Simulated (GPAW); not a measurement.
**VGe2N4 monolayer in an electric field**

Aim: the dipole that a field along the normal induces in VGe2N4 monolayer.

Program: GPAW 26.7.0. Level of theory: GPAW, PAW setups; layer in a repeated cell with vacuum, relaxation of atoms and in-plane cell, in the first sound run; inputs show where later runs differ. Results are calculated unless marked as measured.

### Step 1. Starting point

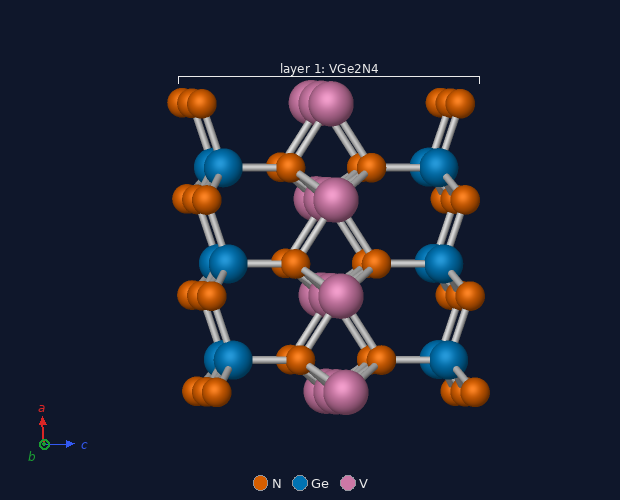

Start, viewed from the side, with the c axis across the page; nitrogen orange, germanium blue, vanadium pink. 3×2×1 cells are drawn. Bonds to atoms that aren't drawn are left out. Some periodic images of atoms are drawn too.

The cell holds 7 atoms: 4 N, 2 Ge and 1 V. Cell: a = 3.020 Å, b = 3.020 Å, c = 25.076 Å, α = 90.0°, β = 90.0°, γ = 120.0°. Vacuum lies along c.

### Step 2. Relaxation

Forces are removed first; all later runs use this geometry.

File run.py:

```python
import json
import numpy as np
from ase import Atoms
from ase.filters import FrechetCellFilter
from ase.optimize import BFGS
from gpaw import GPAW, PW

slab = Atoms(
    ['N', 'Ge', 'N', 'V', 'N', 'Ge', 'N'],
    positions=[
        [0.00000, 0.00000, 9.00000],
        [-0.00000, 1.74360, 9.58776],
        [-0.00000, 1.74360, 11.42776],
        [0.00000, 0.00000, 12.53788],
        [-0.00000, 1.74360, 13.64799],
        [-0.00000, 1.74360, 15.48799],
        [0.00000, 0.00000, 16.07576]],
    cell=[[3.02, 0.0, 0.0], [-1.51, 2.6154, 0.0], [0.0, 0.0, 25.0758]],
    pbc=[True, True, True],
    magmoms=[0.0, 0.0, 0.0, 1.0, 0.0, 0.0, 0.0])

slab.calc = GPAW(mode=PW(600), xc='PBE', kpts={'size': (12, 12, 1), 'gamma': True},
                 occupations={'name': 'fermi-dirac', 'width': 0.05}, nbands='200%',
                 convergence={'density': 1e-05}, maxiter=200,
                 symmetry={'tolerance': 1e-3}, txt='slab.txt')
result = {}
# The in-plane cell is free; stress needs a cell that repeats along all three vectors
path = []
opt = BFGS(FrechetCellFilter(slab, mask=[1, 1, 0, 0, 0, 1]), maxstep=0.2)
opt.attach(lambda: path.append((slab.get_potential_energy(), slab.positions.tolist(), slab.get_forces().tolist())))
result['relaxed'] = bool(opt.run(fmax=0.02, steps=45))
result['path'] = path
result['cell'] = slab.cell.tolist()
print('in-plane lattice', slab.cell.cellpar().round(4)[[0, 1, 5]])
energy = slab.get_potential_energy()
fermi = slab.calc.get_fermi_level()
v = slab.calc.get_electrostatic_potential().mean((0, 1)) - fermi
n = slab.calc.get_pseudo_density().mean((0, 1))
L = slab.cell[2, 2]
z = np.arange(len(v)) * L / len(v)
low, high = slab.positions[:, 2].min(), slab.positions[:, 2].max()
below, above = np.interp([low - 6.8, high + 6.8], z, v)
slopes = [np.interp(x, z, np.gradient(v, z)) for x in (low - 6.8, high + 6.8)]
eps = np.array([[slab.calc.get_eigenvalues(k, s) for k in range(len(slab.calc.get_ibz_k_points()))]
                for s in range(slab.calc.get_number_of_spins())]) - fermi
top, bottom = eps[eps < 0].max(), eps[eps > 0].min()
dipole = slab.get_dipole_moment()[2]
print(f'energy {energy:.4f} eV, Fermi level {fermi:.4f} eV, dipole {dipole:.5f} e A')
print(f'potential 6.8 A off the faces, from the Fermi level: lower {below:.4f} eV, upper {above:.4f} eV')
print(f'slope of the potential there: lower {slopes[0]:.5f}, upper {slopes[1]:.5f} eV/A')
print(f'nearest levels on the mesh: {top:.4f} and {bottom:.4f} eV')
print('magnetic moment', round(slab.get_magnetic_moment(), 3))
result.update(energy=energy, fermi=fermi, dipole=dipole, below=below, above=above, slopes=slopes, edges=[top, bottom],
              z=z.tolist(), v=v.tolist(), n=n.tolist(), positions=slab.positions.tolist(),
              forces=slab.get_forces(apply_constraint=False).tolist(), moments=slab.get_magnetic_moments().tolist())
json.dump(result, open('result.json', 'w'))
```

The run is started by

```
> OMP_NUM_THREADS=1 OPENBLAS_NUM_THREADS=1 python run.py
```

The log of the run:

```text
Step          Energy          fmax
BFGS:    0      -51.801901        0.802044
BFGS:    1      -51.823824        0.762200
BFGS:    2      -51.887114        0.866490
BFGS:    3      -51.906078        0.980621
BFGS:    4      -51.914354        0.659946
BFGS:    5      -51.915614        0.173877
BFGS:    6      -51.913935        0.084410
BFGS:    7      -51.913267        0.052934
BFGS:    8      -51.912658        0.039066
BFGS:    9      -51.911415        0.044975
BFGS:   10      -51.907983        0.043218
BFGS:   11      -51.906911        0.021740
BFGS:   12      -51.906764        0.006060
in-plane lattice [  2.973   2.973 120.   ]
energy -51.9042 eV, Fermi level -0.2190 eV, dipole 0.00068 e A
potential 6.8 A off the faces, from the Fermi level: lower 5.9515 eV, upper 5.9548 eV
slope of the potential there: lower -0.00129, upper -0.00035 eV/A
nearest levels on the mesh: -0.0454 and 0.1469 eV
magnetic moment 0.97
```

Elapsed: 25 min, on 1 thread of Intel Xeon 6975P-C (Granite Rapids), shared host; peak memory 1.1 GiB.

Numbers from this step:

```yaml
dipole_along_the_normal: 6.85e-4 e·Å
levels_nearest_the_fermi_level_on_the_mesh: -0.04539, 0.1469 eV from the Fermi level
site_moments: 0.001706, 0.005343, -0.02893, 0.9071, -0.02893, 0.005343, 0.001706 μB
sum_of_the_site_moments: 0.8634 μB
```

The electrostatic potential energy of an electron (without an applied field's), less the Fermi level, planar mean oscillates, so the rows of the table below give means over windows of 1.13 Å about each position, cut where the curve ends. Its maxima inside the range that stand out by 2 % of the span (Å: eV): 10.7: 0.710, 11.8: -6.92, 13.2: -6.92, 14.4: 0.715. Its minima: 9.5: -23.2, 11.4: -12.0, 12.5: -17.7, 13.7: -12.0, 15.6: -23.2.

Electrostatic potential energy of an electron (without an applied field's), less the Fermi level, planar mean against z; means over each step:

| z (Å) | electrostatic potential energy of an electron (without an applied field's), less the Fermi level, planar mean (eV) |
| --- | --- |
| 0.56 | 5.95 |
| 1.69 | 5.95 |
| 2.82 | 5.95 |
| 3.95 | 5.95 |
| 5.08 | 5.95 |
| 6.21 | 5.93 |
| 7.34 | 5.53 |
| 8.47 | -6.80 |
| 9.60 | -17.5 |
| 10.73 | -2.30 |
| 11.86 | -10.5 |
| 12.99 | -11.7 |
| 14.12 | -3.84 |
| 15.25 | -14.2 |
| 16.38 | -11.3 |
| 17.52 | 5.09 |
| 18.64 | 5.93 |
| 19.77 | 5.95 |
| 20.90 | 5.95 |
| 22.04 | 5.95 |
| 23.16 | 5.95 |
| 24.29 | 5.95 |

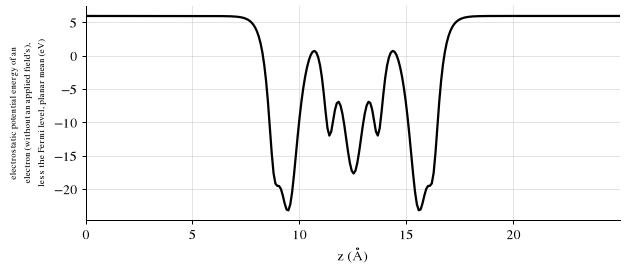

Electrostatic potential energy of an electron (without an applied field's), less the Fermi level, planar mean against z.

The pseudo valence density, planar mean by z:

| z (Å) | pseudo valence density, planar mean (e/Å³) |
| --- | --- |
| 6 | 1.8e-4 |
| 7 | 0.00471 |
| 8 | 0.141 |
| 9 | 0.865 |
| 10 | 0.308 |
| 11 | 0.478 |
| 12 | 0.716 |
| 13 | 0.851 |
| 14 | 0.541 |
| 15 | 0.293 |
| 16 | 0.831 |
| 17 | 0.187 |
| 18 | 0.00610 |
| 19 | 2.2e-4 |
| 20 | 9.0e-6 |

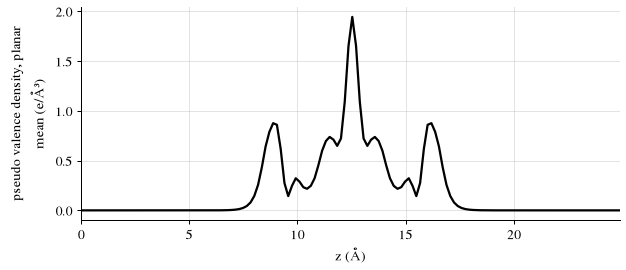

Pseudo valence density, planar mean against z.

Site moment by atom:

| atom | site moment (μB) |
| --- | --- |
| N1 | 0.002 |
| Ge2 | 0.005 |
| N3 | -0.029 |
| V4 | 0.907 |
| N5 | -0.029 |
| Ge6 | 0.005 |
| N7 | 0.002 |

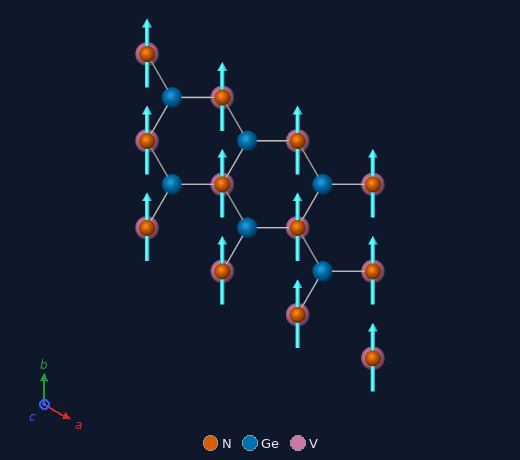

Site moment as arrows, the longest 0.907 μB. Up and down stand for the sign. Arrows give size and sign along the axis of quantisation, drawn up and down the page. Bonds to atoms that aren't drawn are left out. 3×2×1 cells are drawn. Some periodic images of atoms are drawn too.

The relaxation lowered the energy of the cell by 0.104 eV (energies extrapolated to zero smearing; the optimiser's log prints free energies). The largest force left on a free atom is 0.0061 eV/Å.

### Step 3. The slab's potential

With the geometry fixed, the planar mean of the potential gives the vacuum level on each side.

This step: GPAW, PAW setups; slab in vacuum (GPAW 26.7.0).

The cell differs from the one that the last finished run ended in (c 25.076 → 25.437 Å).

Changes to run.py since step 2:

```diff
@@ -3,4 +3,2 @@
 from ase import Atoms
-from ase.filters import FrechetCellFilter
-from ase.optimize import BFGS
 from gpaw import GPAW, PW
@@ -11,25 +9,18 @@
         [0.00000, 0.00000, 9.00000],
-        [-0.00000, 1.74360, 9.58776],
-        [-0.00000, 1.74360, 11.42776],
-        [0.00000, 0.00000, 12.53788],
-        [-0.00000, 1.74360, 13.64799],
-        [-0.00000, 1.74360, 15.48799],
-        [0.00000, 0.00000, 16.07576]],
-    cell=[[3.02, 0.0, 0.0], [-1.51, 2.6154, 0.0], [0.0, 0.0, 25.0758]],
-    pbc=[True, True, True],
+        [0.00000, 1.71646, 9.68067],
+        [0.00000, 1.71646, 11.57415],
+        [0.00000, 0.00000, 12.71850],
+        [0.00000, 1.71646, 13.86285],
+        [0.00000, 1.71646, 15.75633],
+        [0.00000, 0.00000, 16.43701]],
+    cell=[[2.97299, -0.0, 0.0], [-1.48649, 2.57469, 0.0], [0.0, 0.0, 25.437]],
+    pbc=[True, True, False],
     magmoms=[0.0, 0.0, 0.0, 1.0, 0.0, 0.0, 0.0])
 
-slab.calc = GPAW(mode=PW(600), xc='PBE', kpts={'size': (12, 12, 1), 'gamma': True},
+slab.calc = GPAW(mode=PW(500), xc='PBE', kpts={'size': (12, 12, 1), 'gamma': True},
                  occupations={'name': 'fermi-dirac', 'width': 0.05}, nbands='200%',
                  convergence={'density': 1e-05}, maxiter=200,
+                 poissonsolver={'dipolelayer': 'xy'},
                  symmetry={'tolerance': 1e-3}, txt='slab.txt')
 result = {}
-# The in-plane cell is free; stress needs a cell that repeats along all three vectors
-path = []
-opt = BFGS(FrechetCellFilter(slab, mask=[1, 1, 0, 0, 0, 1]), maxstep=0.2)
-opt.attach(lambda: path.append((slab.get_potential_energy(), slab.positions.tolist(), slab.get_forces().tolist())))
-result['relaxed'] = bool(opt.run(fmax=0.02, steps=45))
-result['path'] = path
-result['cell'] = slab.cell.tolist()
-print('in-plane lattice', slab.cell.cellpar().round(4)[[0, 1, 5]])
 energy = slab.get_potential_energy()
```

The log of the run:

```text
energy -50.2505 eV, Fermi level -0.2757 eV, dipole 0.00163 e A
potential 6.8 A off the faces, from the Fermi level: lower 5.9303 eV, upper 5.9291 eV
slope of the potential there: lower -0.00112, upper 0.00112 eV/A
nearest levels on the mesh: -0.0443 and 0.1449 eV
magnetic moment 0.97
```

Run time: 87 s. Hardware: 1 thread; peak memory 0.38 GiB.

This step gave:

```yaml
dipole_along_the_normal: 0.001633 e·Å
levels_nearest_the_fermi_level_on_the_mesh: -0.04427, 0.1449 eV from the Fermi level
upper_work_function: 5.929 eV
lower_work_function: 5.930 eV
site_moments: 0.001657, 0.005364, -0.02856, 0.9060, -0.02856, 0.005364, 0.001657 μB
sum_of_the_site_moments: 0.8629 μB
```

The electrostatic potential energy of an electron (without an applied field's), less the Fermi level, planar mean oscillates, so the rows of the table below give means over windows of 1.13 Å about each position, cut where the curve ends. Its maxima inside the range that stand out by 2 % of the span (Å: eV): 10.8: 0.663, 12.0: -6.98, 13.5: -6.98, 14.6: 0.663. Its minima: 9.6: -23.2, 11.6: -12.0, 12.7: -17.7, 13.8: -12.0, 15.8: -23.2.

Table of electrostatic potential energy of an electron (without an applied field's), less the Fermi level, planar mean by z; means over each step:

| z (Å) | electrostatic potential energy of an electron (without an applied field's), less the Fermi level, planar mean (eV) |
| --- | --- |
| 0.56 | 5.93 |
| 1.69 | 5.93 |
| 2.82 | 5.93 |
| 3.95 | 5.93 |
| 5.08 | 5.93 |
| 6.21 | 5.92 |
| 7.34 | 5.69 |
| 8.47 | -2.98 |
| 9.60 | -19.4 |
| 10.73 | -2.24 |
| 11.86 | -9.35 |
| 12.99 | -12.7 |
| 14.12 | -5.29 |
| 15.25 | -10.8 |
| 16.38 | -15.2 |
| 17.52 | 4.33 |
| 18.64 | 5.88 |
| 19.77 | 5.92 |
| 20.90 | 5.93 |
| 22.04 | 5.93 |
| 23.16 | 5.93 |
| 24.29 | 5.93 |

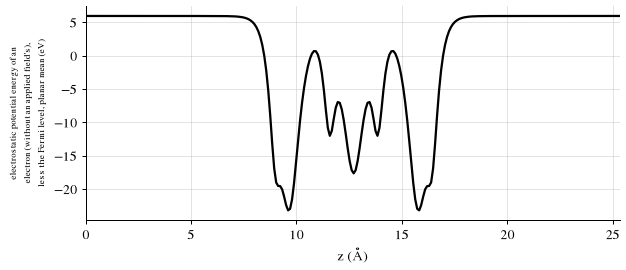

Electrostatic potential energy of an electron (without an applied field's), less the Fermi level, planar mean, plotted against z.

Table of pseudo valence density, planar mean by z:

| z (Å) | pseudo valence density, planar mean (e/Å³) |
| --- | --- |
| 6 | 9.9e-5 |
| 7 | 0.00260 |
| 8 | 0.0795 |
| 9 | 0.843 |
| 10 | 0.286 |
| 11 | 0.345 |
| 12 | 0.665 |
| 13 | 1.30 |
| 14 | 0.659 |
| 15 | 0.244 |
| 16 | 0.567 |
| 17 | 0.328 |
| 18 | 0.0114 |
| 19 | 4.1e-4 |
| 20 | 2.1e-5 |

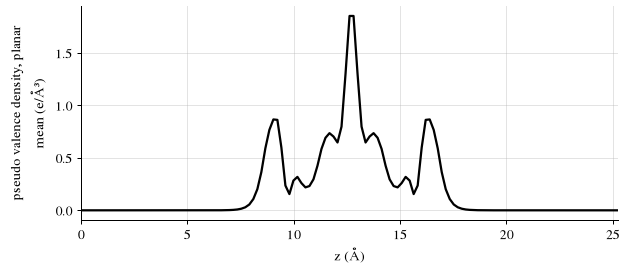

Pseudo valence density, planar mean, plotted against z.

Force by atom:

| atom | x (eV/Å) | y (eV/Å) | z (eV/Å) | size |
| --- | --- | --- | --- | --- |
| N1 | 0.0000 | 0.0000 | -0.0204 | 0.0204 |
| Ge2 | 0.0000 | 0.0000 | 0.0667 | 0.0667 |
| N3 | 0.0000 | 0.0000 | -0.0557 | 0.0557 |
| V4 | 0.0000 | 0.0000 | 0.0000 | 0.0000 |
| N5 | 0.0000 | 0.0000 | 0.0557 | 0.0557 |
| Ge6 | 0.0000 | 0.0000 | -0.0667 | 0.0667 |
| N7 | 0.0000 | 0.0000 | 0.0204 | 0.0204 |

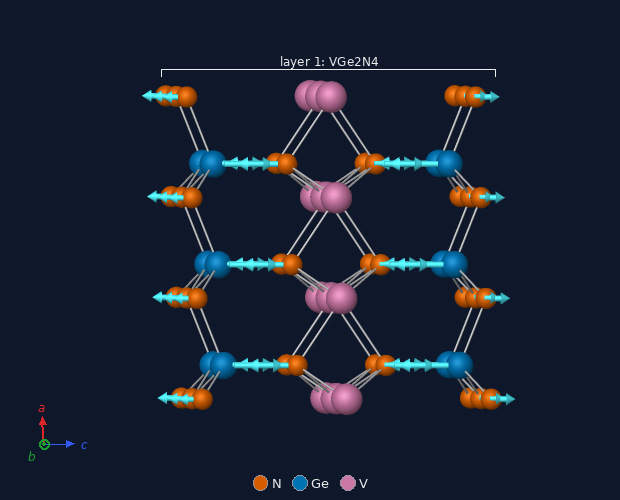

Force as arrows, the longest 0.0667 eV/Å. Bonds to atoms that aren't drawn are left out. 3×2×1 cells are drawn. Some periodic images of atoms are drawn too.

The potential is flat to 0.001 eV/Å where it is read, so the vacuum is wide enough.

### Step 4. In a field

A uniform field along the normal polarises the slab; the atoms stay fixed, so this is the electronic response alone.

Changes to run.py since step 3:

```diff
@@ -4,2 +4,3 @@
 from gpaw import GPAW, PW
+from gpaw.external import ConstantElectricField
 
@@ -23,2 +24,3 @@
                  poissonsolver={'dipolelayer': 'xy'},
+                 external=ConstantElectricField(-0.2, [0, 0, 1]),
                  symmetry={'tolerance': 1e-3}, txt='slab.txt')
```

The log of the run:

```text
energy -50.2577 eV, Fermi level -0.2761 eV, dipole -0.07113 e A
potential 6.8 A off the faces, from the Fermi level: lower 5.0899 eV, upper 6.7712 eV
slope of the potential there: lower -0.00112, upper 0.00112 eV/A
nearest levels on the mesh: -0.0440 and 0.1444 eV
magnetic moment 0.97
```

Wall time 5.1 min (1 thread); peak memory 0.87 GiB.

This step gave:

| Quantity | Value |
| --- | --- |
| dipole along the normal | -0.07113 e·Å |
| levels nearest the Fermi level on the mesh | -0.04398, 0.1444 eV from the Fermi level |
| site moments | 0.001685, 0.005390, -0.02844, 0.9059, -0.02866, 0.005332, 0.001627 μB |
| sum of the site moments | 0.8628 μB |
| potential below the slab, the applied field's own ramp left out | 5.090 eV from the Fermi level |
| potential above the slab, the applied field's own ramp left out | 6.771 eV from the Fermi level |

The electrostatic potential energy of an electron (without an applied field's), less the Fermi level, planar mean oscillates, so the rows of the table below give means over windows of 1.13 Å about each position, cut where the curve ends. Its maxima inside the range that stand out by 2 % of the span (Å: eV): 10.8: 0.310, 12.0: -7.12, 13.5: -6.83, 14.6: 1.01. Its minima: 9.6: -23.8, 11.6: -12.3, 12.7: -17.7, 13.8: -11.8, 15.8: -22.7.

Electrostatic potential energy of an electron (without an applied field's), less the Fermi level, planar mean against z; means over each step:

| z (Å) | electrostatic potential energy of an electron (without an applied field's), less the Fermi level, planar mean (eV) |
| --- | --- |
| 0.56 | 5.23 |
| 1.69 | 5.09 |
| 2.82 | 5.09 |
| 3.95 | 5.09 |
| 5.08 | 5.09 |
| 6.21 | 5.08 |
| 7.34 | 4.86 |
| 8.47 | -3.73 |
| 9.60 | -20.0 |
| 10.73 | -2.61 |
| 11.86 | -9.51 |
| 12.99 | -12.6 |
| 14.12 | -5.03 |
| 15.25 | -10.3 |
| 16.38 | -14.5 |
| 17.52 | 5.14 |
| 18.64 | 6.72 |
| 19.77 | 6.76 |
| 20.90 | 6.77 |
| 22.04 | 6.77 |
| 23.16 | 6.77 |
| 24.29 | 6.77 |

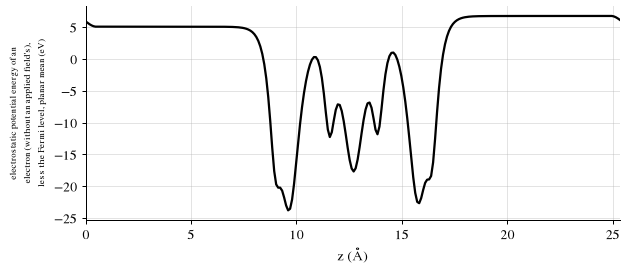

Electrostatic potential energy of an electron (without an applied field's), less the Fermi level, planar mean against z.

Force by atom:

| atom | x (eV/Å) | y (eV/Å) | z (eV/Å) | size |
| --- | --- | --- | --- | --- |
| N1 | 0.000 | 0.000 | 0.035 | 0.035 |
| Ge2 | 0.000 | 0.000 | -0.028 | 0.028 |
| N3 | -0.001 | 0.001 | -0.005 | 0.006 |
| V4 | 0.000 | 0.000 | -0.027 | 0.027 |
| N5 | -0.001 | 0.001 | 0.107 | 0.107 |
| Ge6 | 0.000 | 0.000 | -0.161 | 0.161 |
| N7 | 0.000 | 0.000 | 0.078 | 0.078 |

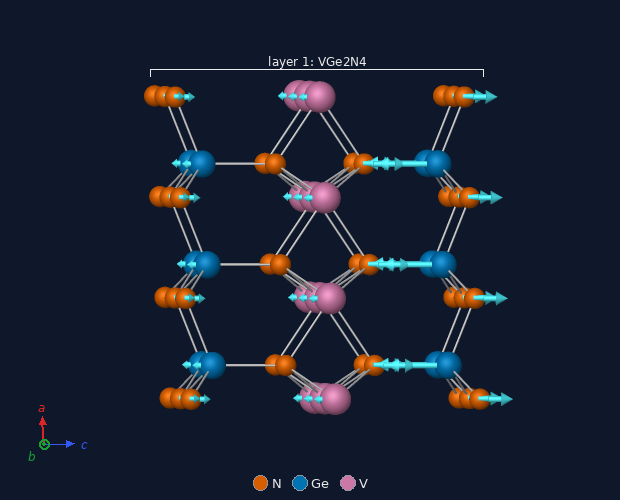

Force as arrows, the longest 0.161 eV/Å. Bonds to atoms that aren't drawn are left out. 3×2×1 cells are drawn. Some periodic images of atoms are drawn too.

The dipole is now -0.0711 e Å, against 0.0016 in the run without a field.

(Continued in part 2 of 2.)

[Logs are printed without paths, hosts, clocks, repeated set-up lines and the standing remarks that a program may print on its own settings, such as how far it seeks lower states.]

[Hosts, paths, dates, database ids (printed as entryN), source tags and the programs' standing remarks are cut or masked in the printed files.]
